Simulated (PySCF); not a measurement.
**NMR shielding calculation of C₅H₈O₂**

- system: C₅H₈O₂ (methyl 3-butenoate), SMILES C=CCC(=O)OC
- method: GIAO B3LYP/pcSseg-1 NMR shielding, non-relativistic, gas phase (PySCF 2.14.0)

The geometry comes from this level: GFN2-xTB. It belongs to a series of runs on one base structure; here: B3LYP/pcSseg-1; level_shift 0.3. Figures and captions count atoms from 1; the log counts them from 0 in places.

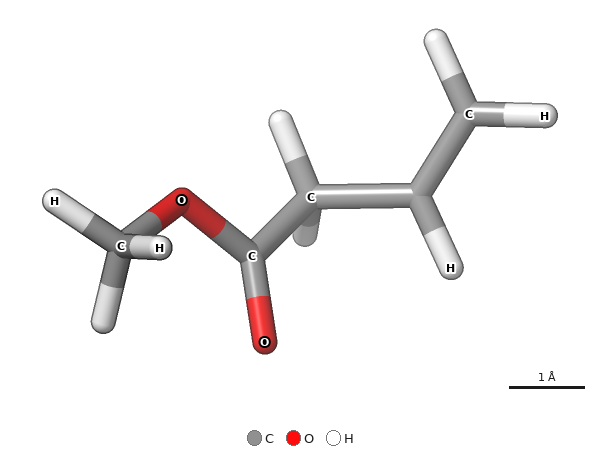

*The structure (stick view, seen at a tilt).*

Bond lengths as drawn: C–C 1.32 to 1.52 Å, C–H 1.08 to 1.09 Å and C–O 1.20 to 1.42 Å.

**The input**
```
{"job": {"kind": "nmr", "xc": "B3LYP", "basis": "pcSseg-1", "pop": true, "scf": {"level_shift": 0.3}}, "charge": 0, "multiplicity": 1}
C     -2.700639     0.040605     0.329689
C     -1.821120     0.018724    -0.652568
C     -0.619979    -0.878514    -0.686145
C      0.633394    -0.035563    -0.807512
O      0.882529     0.711524    -1.714740
O      1.437071    -0.227812     0.244092
C      2.647334     0.518153     0.271548
H     -2.611942    -0.606718     1.186936
H     -3.551777     0.699015     0.314000
H     -1.915829     0.676791    -1.505251
H     -0.674707    -1.516102    -1.572320
H     -0.557411    -1.494312     0.210114
H      3.317773    -0.003536     0.950222
H      3.077352     0.576271    -0.730241
H      2.453537     1.529464     0.634609
```

The first line tells a small driver script what to run in PySCF; the rest is the geometry in Å.

Run on 1 CPU thread, shared host.

Launch command:
```bash
OMP_NUM_THREADS=1 python <driver script> task.json out
```

**What the program printed**
```
final grid: 121432 points
cycle   1  E = -345.5430228006  dE =  1.038e+00  |g| = 1.028e+00  |ddm| = 3.305e+00
cycle   2  E = -345.5388551460  dE =  4.168e-03  |g| = 1.159e+00  |ddm| = 1.181e+00
cycle   3  E = -345.7367949806  dE = -1.979e-01  |g| = 2.990e-01  |ddm| = 4.068e-01
cycle   4  E = -345.7520370272  dE = -1.524e-02  |g| = 8.321e-02  |ddm| = 1.516e-01
cycle   5  E = -345.7534516313  dE = -1.415e-03  |g| = 1.132e-02  |ddm| = 6.569e-02
cycle   6  E = -345.7534898466  dE = -3.822e-05  |g| = 6.898e-03  |ddm| = 1.695e-02
cycle   7  E = -345.7534998819  dE = -1.004e-05  |g| = 2.433e-03  |ddm| = 5.561e-03
cycle   8  E = -345.7535012479  dE = -1.366e-06  |g| = 4.749e-04  |ddm| = 2.509e-03
cycle   9  E = -345.7535013566  dE = -1.087e-07  |g| = 1.773e-04  |ddm| = 9.587e-04
cycle  10  E = -345.7535013758  dE = -1.919e-08  |g| = 6.292e-05  |ddm| = 4.070e-04
cycle  11  E = -345.7535013792  dE = -3.416e-09  |g| = 3.078e-05  |ddm| = 1.870e-04
cycle  12  E = -345.7535013799  dE = -7.028e-10  |g| = 1.662e-05  |ddm| = 8.317e-05
level shift removed, Fock matrix diagonalised once more
converged SCF energy = -345.7535013799

GIAO shielding tensors (ppm)
atom      isotropic    diamagn.    paramagn.     s11        s22        s33       span
  0 C       59.305     252.886    -193.581    -52.025     77.538    152.401    204.427
  1 C       38.590     255.329    -216.739    -81.312     46.957    150.124    231.435
  2 C      134.520     248.917    -114.397    118.012    133.286    152.262     34.250
  3 C        3.430     253.674    -250.244    -97.680     43.159     64.811    162.491
  4 O      -93.799     404.613    -498.412   -365.567   -235.586    319.755    685.322
  5 O      134.627     402.442    -267.814    -40.923    212.747    232.059    272.982
  6 C      128.104     242.525    -114.421     95.246    114.073    174.994     79.748
  7 H       26.505      31.916      -5.411     23.318     25.988     30.208      6.891
  8 H       26.540      28.730      -2.190     23.846     25.582     30.191      6.345
  9 H       25.505      31.306      -5.801     23.071     24.692     28.754      5.683
 10 H       28.606      29.290      -0.684     26.254     27.328     32.237      5.984
 11 H       28.849      33.096      -4.247     25.797     30.043     30.706      4.909
 12 H       28.201      28.311      -0.110     24.410     26.743     33.451      9.041
 13 H       27.249      28.492      -1.243     23.829     25.883     32.035      8.207
 14 H       28.303      29.654      -1.351     24.195     26.368     34.345     10.149
```

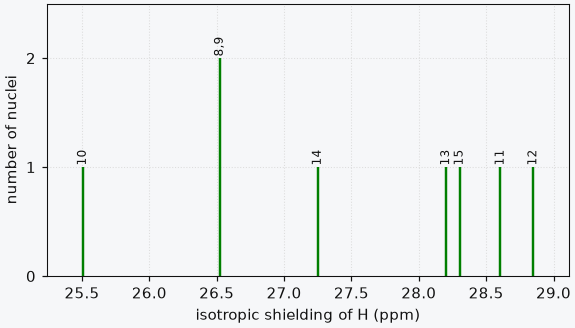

*Isotropic shieldings of the hydrogen nuclei in this fixed geometry, labelled by atom number; shielding grows to the right, so chemical shift grows to the left.*

The least shielded is H10 (25.5 ppm), the most shielded H12 (28.8 ppm).

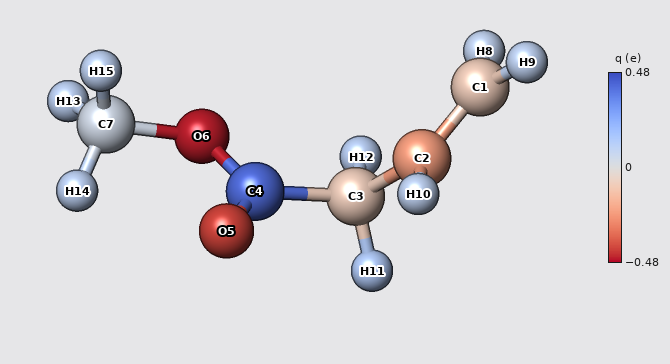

*Mulliken charges, as the colour of each atom (ball-and-stick view, seen at a tilt; atoms are numbered from 1 in the order of the input).*

By element: C −0.23 to +0.41, O −0.45 to −0.41 and H +0.08 to +0.13 e.

**Summary**

| quantity | value |
| --- | --- |
| outcome | converged |
| total energy | −345.753501 hartree |
| HOMO | −7.35 eV |
| LUMO | −0.25 eV |
| dipole moment | 1.78 D |
| isotropic shielding, C | 3.4 to 134.5 ppm |
| isotropic shielding, O | −93.8 to 134.6 ppm |
| isotropic shielding, H | 25.5 to 28.8 ppm |
| wall time | 19 s |
| peak memory | 0.72 GiB |

Settings chosen away from the usual ones: B3LYP/pcSseg-1; level_shift 0.3.

Hardware used: one thread of Arm Neoverse V1. The machine was shared with other jobs.
